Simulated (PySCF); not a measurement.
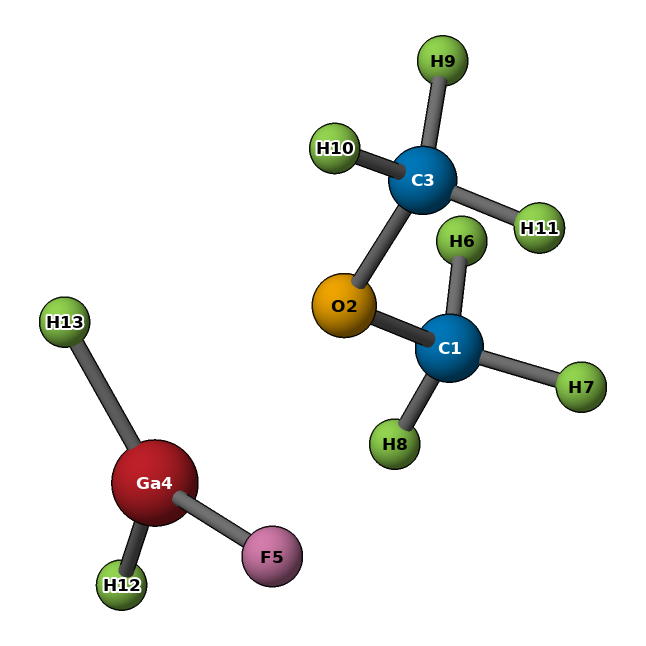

The questions are on isotropic NMR shieldings of the H atoms. Geometry: a frame of a GFN2-xTB molecular-dynamics simulation, not a minimum. Properties computed with GIAO PBE0/pcSseg-1 NMR shielding, non-relativistic, gas phase (PySCF 2.14.0).

List the isotropic NMR shieldings of the H atoms.

| atom | σ (ppm) |
| --- | --- |
| H6 | 28.30 |
| H7 | 27.74 |
| H8 | 28.67 |
| H9 | 26.33 |
| H10 | 27.39 |
| H11 | 28.70 |
| H12 | 27.79 |
| H13 | 27.12 |

The PBE0/pcSseg-1 NMR shielding run behind this (13 atoms in its input) took 36 s on one thread (processor not recorded).
